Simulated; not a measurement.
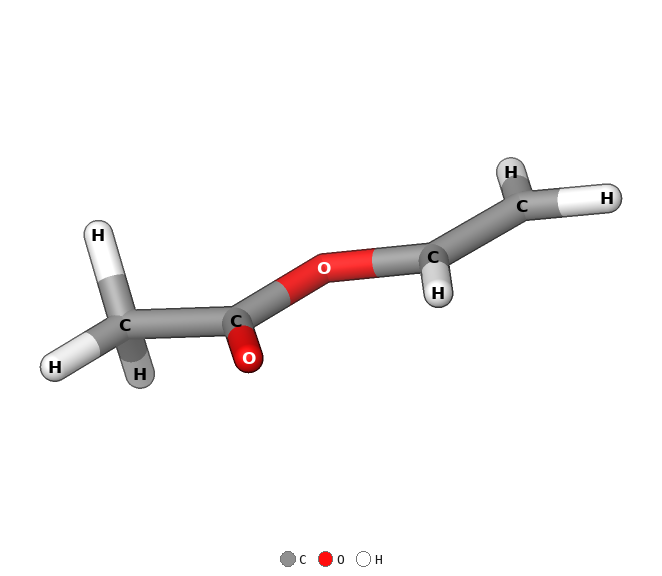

The picture shows the input geometry.

The calculation was set up as follows.

```yaml
crystal:
  periodic: [false, false, false]
  atoms:
    - {symbol: C, position_ang: [-0.549346, -2.475062, -0.098202]}
    - {symbol: C, position_ang: [-0.479707, -1.280377, 0.460260]}
    - {symbol: O, position_ang: [0.045730, -0.222220, -0.236267]}
    - {symbol: C, position_ang: [0.097605, 0.985185, 0.386060]}
    - {symbol: C, position_ang: [0.695766, 2.007360, -0.524474]}
    - {symbol: O, position_ang: [-0.287915, 1.173216, 1.503173]}
    - {symbol: H, position_ang: [-0.199791, -2.653369, -1.107280]}
    - {symbol: H, position_ang: [-0.966002, -3.300204, 0.461902]}
    - {symbol: H, position_ang: [-0.811951, -1.039852, 1.462002]}
    - {symbol: H, position_ang: [0.098071, 2.086334, -1.434671]}
    - {symbol: H, position_ang: [1.699261, 1.696216, -0.821232]}
    - {symbol: H, position_ang: [0.735181, 2.967673, -0.017172]}
basis:
  gaussian: {orbitals: "6-31G*"}
hamiltonian: {xc: {name: revPBE}}
md: {timestep: 0.5 fs, n_steps: 20, ensemble: nve, temperature: 700, initial_velocities: maxwell_boltzmann, seed: 531}
```

It was started with:

```sh
dft run in.yaml --threads 4 --pin off --events-out ev --progress --plain --max-ram 10444MiB
```

Output (its end):

```
mean field -8336.62050149 eV, -306.3651526655 hartree, gradient 2.6e-5 eV, S^2 0.000000; 1 other end points of the search recorded, 0 dependent functions left out
the calculation of the forces begins
reference -8336.62053001 eV, -306.3651537135 hartree; 23, 23 occupied and 79, 79 virtual orbitals, 1194 factors
md step    20: t =    10.00 fs  T =   447.9 K  F+E_penalty+E_count = -8336.62050149 eV  E_kin = 0.578894 eV  conserved = -8336.04160704 eV  (32 SCF iters)
Total energy: -8336.62053001 eV, -306.3651537135 hartree
Atom 0 at    -0.539478    -2.495331    -0.103825 Å, force    -0.323234     0.736159     0.508614 eV/Å
Atom 1 at    -0.454546    -1.286454     0.497381 Å, force    -0.276831    -1.055080     0.308257 eV/Å
Atom 2 at     0.028091    -0.226408    -0.276316 Å, force    -0.504123    -0.373446     0.501493 eV/Å
Atom 3 at     0.046069     0.988545     0.358103 Å, force     0.535102     0.377956     2.777473 eV/Å
Atom 4 at     0.742036     1.967066    -0.535360 Å, force    -1.138883     0.692293     0.072085 eV/Å
Atom 5 at    -0.303894     1.212397     1.557109 Å, force     0.489514    -0.661792    -3.074424 eV/Å
Atom 6 at    -0.246983    -2.371053    -1.133676 Å, force     0.083264    -0.894279    -0.829545 eV/Å
Atom 7 at    -0.953926    -3.446343     0.307726 Å, force     0.442041     0.846046    -0.159868 eV/Å
Atom 8 at    -0.684029    -0.994230     1.524763 Å, force    -0.076689    -0.131046     0.022150 eV/Å
Atom 9 at     0.131608     2.171628    -1.410676 Å, force    -0.392052    -0.006240    -0.595647 eV/Å
Atom 10 at     1.721161     1.719761    -0.904251 Å, force     0.817425    -0.635341     0.008230 eV/Å
Atom 11 at     0.765868     2.875651     0.026745 Å, force     0.344466     1.104769     0.461181 eV/Å
Dipole moment:     0.106618    -0.069291    -0.358979 e Å
```

The run converged.

Timing: the run behind this (12 atoms in its input) needed 25 s (wall time) on 4 threads of Arm Neoverse V1. The host was shared with other jobs. The program was a development build.
